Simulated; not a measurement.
## Lattice dynamics of SiC (model cell, started as rocksalt type)

How does SiC (model cell, started as rocksalt type) vibrate, and is this structure a minimum?

Method: DFT PBE, scalar-relativistic, plane waves, PAW; PAW set soft_1.

## (1) Set-up

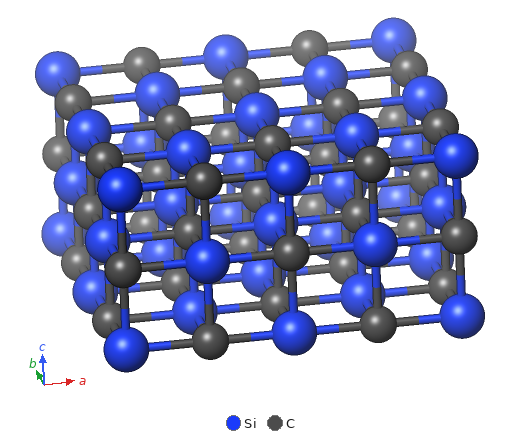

The starting structure, seen slightly off an axis (silicon blue, carbon dark grey). 2×2×1 cells are drawn. This picture shows the conventional cell, with its axes. Some periodic images of atoms are drawn too.

## (2) Rough relaxation

The start is far from rest, so a relaxation with loose tolerances brings it close first.

input.yaml

```yaml
crystal:
  lattice:
    - [0.0, 1.9, 1.9]
    - [1.9, 0.0, 1.9]
    - [1.9, 1.9, 0.0]
  atoms:
    - { symbol: Si, position: [0.0, 0.0, 0.0] }
    - { symbol: C, position: [0.5, 0.5, 0.5] }
kpoints:
  mp_grid: { grid: [8, 8, 8] }
hamiltonian:
  xc: pbe
  pseudopotentials: { kind: paw, paw: { folder: soft_1 } }
scf:
  occupations: { method: gaussian, width: 0.1 }
output:
  forces: true
  stress: true
  eigenvalues: true
relax:
  adjacent_minimum: "off"
  f_tol: 0.05
  max_steps: 80
  cell: { stress_tol: 0.5 }
```

Launch:

```sh
$ dft run input.yaml --threads 4 --pin off --max-ram 10240MiB --backend cpu --events-out ev --progress --plain --runs-dir out
```

Numbers of over 12 decimals in the logs are rounded to 6 here.

What it wrote:

```text
The last accepted step is kept in <dir> (removed where the run ends without a failure and the disk answers)
Engine: dft, aarch64-unknown-linux-gnu
Pseudopotentials: kind: paw
Pseudopotential: Si, paw, valence charge 4, recommended cutoff 420 eV (normal), soft_1/Si.paw
Pseudopotential: C, paw, valence charge 4, recommended cutoff 420 eV (normal), soft_1/C.paw
Functional definition: PBE
[...]
--- Relaxed structure (6 steps of the walk, 6 accepted, 2 SCFs on fresh bases) ---
  F+E_penalty+E_count = -885.68438282 eV   max|allowed force component| = 2.169e-30 eV/Å   (the final SCF, on the basis selected at the relaxed cell)
  cell:  # Å, volume = 16.7002 Å³
    - [0, 2.028760, 2.028760]
    - [2.028760, 0, 2.028760]
    - [2.028760, 2.028760, 0]
  atoms:
    - { symbol: Si, position: [0, 0, 0] }
    - { symbol: C, position: [0.5, 0.5, 0.5] }
[key lines of the parts left out:]
SCF converged after 3 iterations
Free energy (F): -885.684383 eV
Fermi energy:    14.041359 eV
P = ⅓ Tr σ = 0.0212 GPa (0.212 kbar)
```

Wall time 1.8 s (4 threads of Arm Neoverse V1, shared host); peak memory 0.26 GiB; 4.7 s of CPU time.

Step by step:

```
step  energy less that of the first step (eV)  largest force component (eV/Å)  pressure (GPa)  volume (Å³)
   1                                   0.0000                          0.0000           74.39        13.72
   2                                  -0.3590                          0.0000           40.43        14.74
   3                                  -0.5586                          0.0000            7.62        16.18
   4                                  -0.5690                          0.0000            1.57        16.56
   5                                  -0.5694                          0.0000           -0.18        16.66
  6*                                  -0.5791                          0.0000            0.61        16.66
   7                                  -0.5791                          0.0000            0.02        16.70
  8*                                  -0.5792                          0.0000            0.02        16.70
```

Relaxation steps marked * repeat the geometry before them on a plane-wave basis chosen anew for their cell, so energy and pressure can jump there.

The run keeps the 48 symmetry operations that it works with, so distortions that break them were not tested.

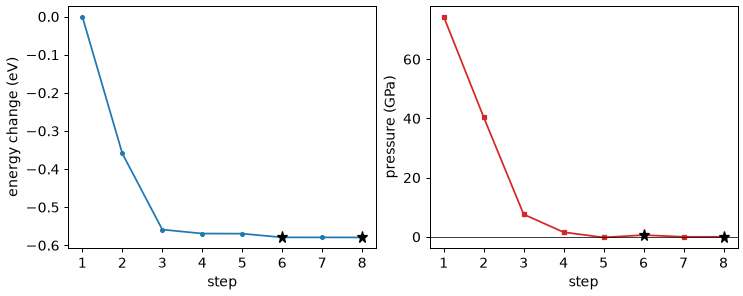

Energy and pressure along the relaxation. Stars mark steps on a basis chosen anew.

```
conventional cell, symmetrised  before  after   change
                         a (Å)   3.800  4.058   +6.8 %
                         b (Å)   3.800  4.058   +6.8 %
                         c (Å)   3.800  4.058   +6.8 %
              volume (Å³/atom)    6.86   8.35  +21.7 %
```

Final coordinates:

```cif
data_structure
_symmetry_space_group_name_H-M 'P 1'
_symmetry_Int_Tables_number 1
_cell_length_a 2.8691
_cell_length_b 2.8691
_cell_length_c 2.8691
_cell_angle_alpha 60.000
_cell_angle_beta 60.000
_cell_angle_gamma 60.000
_cell_volume 16.70
loop_
_atom_site_label
_atom_site_type_symbol
_atom_site_fract_x
_atom_site_fract_y
_atom_site_fract_z
_atom_site_occupancy
Si1 Si 0.00000 0.00000 0.00000 1
C2 C 0.50000 0.50000 0.50000 1
```

Numbers from this step:

| Item | Value |
| --- | --- |
| pressure | 0.02119 GPa |
| volume per atom | 8.350 Å³ |
| gap on the k-mesh | 0 eV |

In this step the volume went from 6.86 to 8.35 Å³/atom.

## (3) Bringing the structure to rest

The cell and atoms are relaxed, since residual forces and stress would shift the frequencies.

input.yaml, the sections that differ from step 2:

```yaml
crystal:
  lattice:
    - [0.0, 2.0287595458, 2.0287595458]
    - [2.0287595458, 0.0, 2.0287595458]
    - [2.0287595458, 2.0287595458, 0.0]
  atoms:
    - { symbol: Si, position: [0.0, 0.0, 0.0] }
    - { symbol: C, position: [0.5, 0.5, 0.5] }
kpoints:
  mp_grid: { grid: [18, 18, 18] }
output:
  forces: true
  stress: true
  eigenvalues: true
  write_density: true
  write_potential: true
  elf: true
  volumetric_format: npy
relax:
  adjacent_minimum: "off"
  f_tol: 0.005
  max_steps: 80
  cell: { stress_tol: 0.05 }
# hamiltonian, scf: as in step 2
```

What it wrote:

```text
[...]
Crystal: 2 atoms, lattice volume = 16.700 Å³
Basis set: ecut = 420 eV, 331 PW (Γ), exchange–correlation on 40×40×40 points (8 copies of the dense FFT grid, shifted against one another)
Bands: 8, of which v1, the nominal top of the filled ones, is band 4 counted from 1 (3 counted from 0)
Symmetry: 48 space group operations
[...]
k-points: 195 of 5832
[...]
SCF iter   1: F=—  HF=-886.785077 eV  |F-HF|=—  |Δ(HF+E_count)|=         —  Δρ=1.33e-1  dr2=3.50e0  ethr=3.10e-3  ⟨swp⟩=4.9  Hψ=11748  notcnv=0
[...]
SCF iter   6: F=-885.688096 eV  HF=-885.688096 eV  |F-HF|=7.85e-9  |Δ(HF+E_count)|=   2.37e-7  Δρ=1.43e-5  dr2=8.58e-9  ethr=1.25e-9  ⟨swp⟩=9.5  Hψ=11475  notcnv=0
SCF 1 converged in 6 iterations: F = -885.688096 eV  dr2 = 8.58e-9
[...]
relax step   1: F+E_penalty+E_count = -885.68809639 eV  Δ(F+E_penalty+E_count) = +0.000e0 eV  max|allowed force component| = 4.454e-30 eV/Å  Δτ_max = 0.0000 Å  P = -0.040 GPa  Ω = 16.700 Å³  (6 SCF iters, dr2 threshold 1.00e-7 eV, accepted)
[...]
SCF iter   4: F=-885.688096 eV  HF=-885.688096 eV  |F-HF|=4.55e-13  |Δ(HF+E_count)|=  6.48e-11  Δρ=1.40e-7  dr2=1.37e-12  ethr=1.00e-12  ⟨swp⟩=4.9  Hψ=9274  notcnv=0
SCF 2 converged in 4 iterations: F = -885.688096 eV  dr2 = 1.37e-12
relax step   2: F+E_penalty+E_count = -885.68809639 eV  Δ(F+E_penalty+E_count) = -9.351e-10 eV  max|allowed force component| = 4.355e-30 eV/Å  Δτ_max = 0.0000 Å  P = -0.041 GPa  Ω = 16.700 Å³  stress off target by 4.06e-2 GPa  SCF on the basis re-selected at this cell (its energy is not comparable with the rows above)  (4 SCF iters)
[...]
SCF converged after 4 iterations
Free energy (F): -885.688096 eV
[...]
Internal energy: -885.686599 eV  (E = F + TS)
E sigma→0 (E₀):  -885.687348 eV
Entropy (-TS):   -0.001497 eV (-0.749 meV/atom)
Fermi energy:    13.928260 eV
[...]
--- Stress (GPa, compression-positive) ---
       -0.040631      -0.000000      -0.000000
       -0.000000      -0.040631       0.000000
        0.000000       0.000000      -0.040631
  P = ⅓ Tr σ = -0.0406 GPa (-0.406 kbar)
--- Band table (eV; the first three rows and the last of 195) ---
[...]
--- Relaxed structure (1 steps of the walk, 1 accepted, 1 SCFs on fresh bases) ---
[...]
cell:  # Å, volume = 16.7002 Å³
    - [0.0, 2.0287595458, 2.0287595458]
    - [2.0287595458, 0.0, 2.0287595458]
    - [2.0287595458, 2.0287595458, 0.0]
  atoms:
    - { symbol: Si, position: [0.0, 0.0, 0.0] }
    - { symbol: C, position: [0.5, 0.5, 0.5] }
```

Run time: 1.8 s. Hardware: 4 threads; peak memory 0.32 GiB; 5.4 s of CPU time.

Little changed from the start: no atom moved by 0.005 Å and no cell edge by 0.1 %.

This step gave:

```
pressure : -0.04063 GPa
```

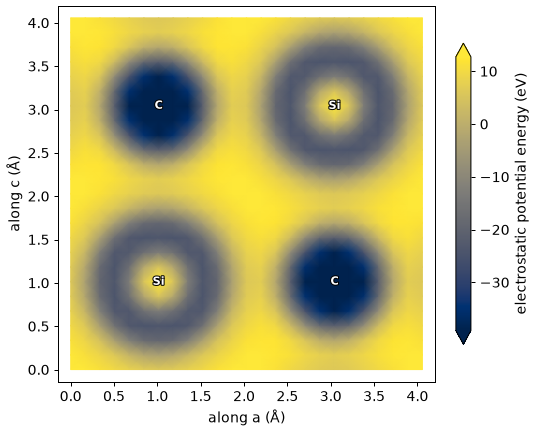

Electrostatic potential energy in the ac plane of the conventional cell at fractional y = 0.000, with atoms of Si and C within 0.2 Å of it. With pseudopotentials it is smooth inside the atoms' cores, unlike the true potential. The map starts off the cell's origin, so that atoms lie inside it.

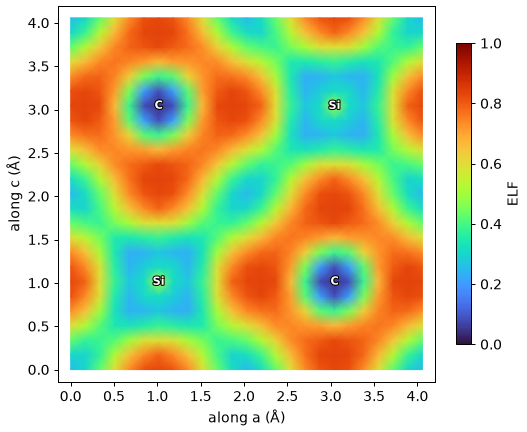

ELF in the ac plane of the conventional cell at fractional y = 0.000, with atoms of Si and C within 0.2 Å of it. It is the smooth field of the valence electrons, not physical close to the nuclei. The map starts off the cell's origin, so that atoms lie inside it.

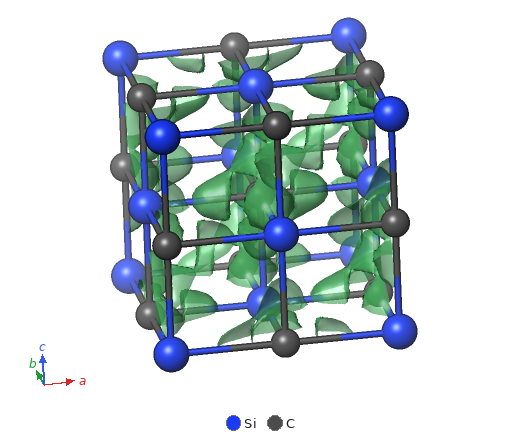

Surface of ELF = 0.76.

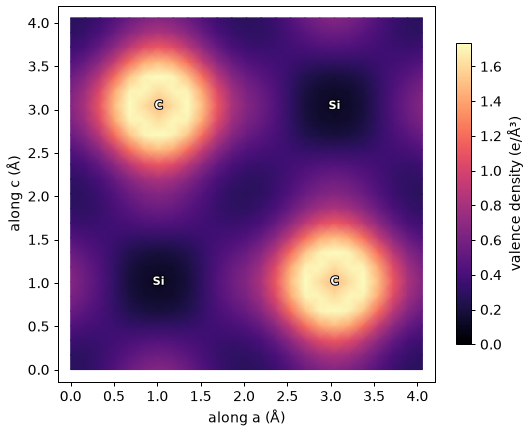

Valence density in the ac plane of the conventional cell at fractional y = 0.000, with atoms of Si and C within 0.2 Å of it. It is the smooth field of the valence electrons, not physical close to the nuclei. The map starts off the cell's origin, so that atoms lie inside it.

In this step the volume went from 8.35 to 8.35 Å³/atom.

## (4) Relaxing to small forces for the phonons

Phonons need a cell at rest on their own settings, so the relaxation is repeated with tight tolerances on forces and stress, using the mesh and the filling of the phonon run that follows.

input.yaml, the sections that differ from step 3:

```yaml
kpoints:
  mp_grid: { grid: [20, 20, 20] }
scf:
  occupations: { method: methfessel_paxton, width: 0.2 }
output:
  forces: true
  stress: true
  eigenvalues: true
relax:
  adjacent_minimum: "off"
  f_tol: 0.001
  max_steps: 60
  cell: { stress_tol: 0.01 }
# crystal, hamiltonian: as in step 3
```

What it wrote:

```text
[...]
Crystal: 2 atoms, lattice volume = 16.700 Å³
Basis set: ecut = 420 eV, 331 PW (Γ), exchange–correlation on 40×40×40 points (8 copies of the dense FFT grid, shifted against one another)
Bands: 8, of which v1, the nominal top of the filled ones, is band 4 counted from 1 (3 counted from 0)
Symmetry: 48 space group operations
[...]
k-points: 256 of 8000
[...]
-0.000000      -0.000000      -0.008796
  P = ⅓ Tr σ = -0.0088 GPa (-0.088 kbar)
--- Band table (eV; the first three rows and the last of 256) ---
[...]
--- Relaxed structure (3 steps of the walk, 3 accepted, 1 SCFs on fresh bases) ---
[...]
cell:  # Å, volume = 16.6825 Å³
    - [0, 2.028044, 2.028044]
    - [2.028044, 0, 2.028044]
    - [2.028044, 2.028044, 0]
  atoms:
    - { symbol: Si, position: [0, 0, 0] }
    - { symbol: C, position: [0.5, 0.5, 0.5] }
[key lines of the parts left out:]
SCF converged after 5 iterations
Free energy (F): -885.687015 eV
Fermi energy:    13.962727 eV
```

It took 4.2 s on 4 threads; peak memory 0.34 GiB.

Little changed from the start: no atom moved by 0.005 Å and no cell edge by 0.1 %.

Numbers from this step:

```
pressure        : -0.008796 GPa
volume per atom : 8.341 Å³
```

The forces vanish by symmetry and the pressure is -0.009 GPa, within the tolerances set. The cell now holds 8.34 Å³/atom.

## (5) Modes at Γ

The zone centre comes first: it holds the modes that light can see, as far as symmetry allows. No field response is asked, since the mesh shows no gap.

input.yaml, the sections that differ from step 4:

```yaml
crystal:
  lattice:
    - [0.0, 2.0280444018, 2.0280444018]
    - [2.0280444018, 0.0, 2.0280444018]
    - [2.0280444018, 2.0280444018, 0.0]
  atoms:
    - { symbol: Si, position: [0.0, 0.0, 0.0] }
    - { symbol: C, position: [0.5, 0.5, 0.5] }
output:
  eigenvalues: true
phonons:
  method: dfpt
# kpoints, hamiltonian, scf: as in step 4
# relax: removed
```

What it wrote:

```text
[...]
Crystal: 2 atoms, lattice volume = 16.683 Å³
Basis set: ecut = 420 eV, 331 PW (Γ), exchange–correlation on 40×40×40 points (8 copies of the dense FFT grid, shifted against one another)
Bands: 8, of which v1, the nominal top of the filled ones, is band 4 counted from 1 (3 counted from 0)
Symmetry: 48 space group operations
k-points: 641 of 8000 (irreducible under 8 space group operations, time reversal used)
[...]
SCF iter   1: F=—  HF=-886.786589 eV  |F-HF|=—  |Δ(HF+E_count)|=         —  Δρ=1.34e-1  dr2=3.51e0  ethr=3.10e-3  ⟨swp⟩=4.8  Hψ=38020  notcnv=0
[...]
SCF iter   7: F=-885.687015 eV  HF=-885.687015 eV  |F-HF|=2.05e-12  |Δ(HF+E_count)|=   6.65e-9  S|Δr|=    0.00e0  Δρ=3.09e-7  dr2=7.92e-12  ethr=1.00e-12  ⟨swp⟩=5.6  Hψ=35181  notcnv=0
the search or the solves at the SCF's close seem to have found levels that the self-consistency loop had missed (the run counts 1). By its estimate they hold under 1e-12 electrons; where the run keeps them, the occupations were computed again with them
SCF 1 converged in 7 iterations: F = -885.687015 eV  dr2 = 7.92e-12
[...]
DFPT response loops at Γ: preconditioner auto → Kerker (q_TF=auto, 2.414 Å⁻¹) (partly filled bands, converged f_vac=0.000); β = 1.00, the filter's whole step (`scf.mixing.beta` (0.50) is not read by the response loops under this deck's `scf.mixing.preconditioner`; to damp them name `kerker` or `kerker_dos`, under which they read `scf.mixing.beta`, and type it under 1.00, their step now; both keys bind the ground state too); Broyden in place of MSR1
SCF converged after 7 iterations
[...]
Free energy (F): -885.687015 eV
[...]
Internal energy: -885.686593 eV  (E = F + TS)
E sigma→0 (E₀):  -885.686910 eV
Entropy (-TS):   -0.000423 eV (-0.211 meV/atom)
Fermi energy:    13.962728 eV
Step filling:    the computed levels leave a gap of 0.0000 eV = 0.0 smearing widths at the electron count; against every level under it full and every level over it empty, smearing changes F+E_penalty+E_count by -0.021 meV and its σ→0 estimate by +0.085 meV
[...]
--- Band table (eV; the first three rows and the last of 641) ---
[...]
--- Phonons (Γ-DFPT): 2 representative perturbations + reference, on 641 of 8000 k-points (Σ response iterations 6) ---
  k mesh reduced under 8 symmetry operations, with k and −k counted as one. Each operation leaves every solved perturbation unchanged. A smaller set is not used because it would not reduce the number of displacements times k-points to solve
  ASR residual: 1.058e-4 → 0.000e0 eV/Å²; symmetrization residual: 1.283e-6 eV/Å²
  ASR residual per site (eV/Å²): 1.06e-4 8.58e-5
  Γ frequencies (cm⁻¹): 0.00 0.00 0.00 386.27 386.27 386.27
  non-analytic LO–TO correction: not included (Born effective charges unavailable; polar crystals: no LO–TO splitting at Γ)
```

It took 8 s on 4 threads; peak memory 0.52 GiB; 22 s of CPU time.

Numbers from this step:

- sum-rule residual before enforcement: 1.06e-4 eV/Å²
- point group: m-3m
- highest optical mode at the zone centre (no LO-TO term): 386.3 cm⁻¹
- lowest optical zone-centre mode: 386.3 cm⁻¹

Patterns of degenerate modes are one choice out of their space. Modes at Γ, with each element's share of the kinetic energy:

```
mode  frequency (cm⁻¹)  symmetry  Si %  C %
   1               0.0  acoustic    70   30
   2               0.0  acoustic    70   30
   3               0.0  acoustic    70   30
   4             386.3       T1u    30   70
   5             386.3       T1u    30   70
   6             386.3       T1u    30   70
```

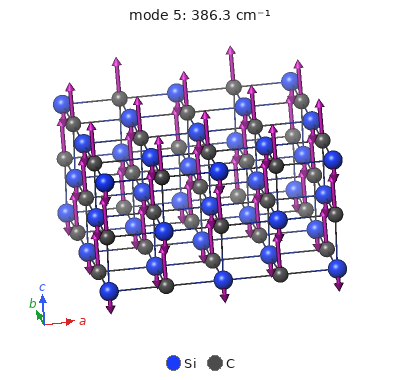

Displacement patterns of mode 5 at Γ; arrows are exaggerated. 2×2×1 conventional cells are drawn. Some periodic images of atoms are drawn too.

Before it was imposed, the acoustic sum rule was missed by 1.1e-4 eV/Å². Small misses are needed for a sound result but don't prove that mesh and cutoff are converged. The lowest optical mode is real, 386 cm⁻¹.

[end of part 1 of 2]

[Logs are printed without paths, hosts, clocks, repeated set-up lines and the standing remarks that a program may print on its own settings, such as how far it seeks lower states.]

[Hosts, paths, dates, database ids (printed as entryN), source tags and the programs' standing remarks are cut or masked in the printed files.]
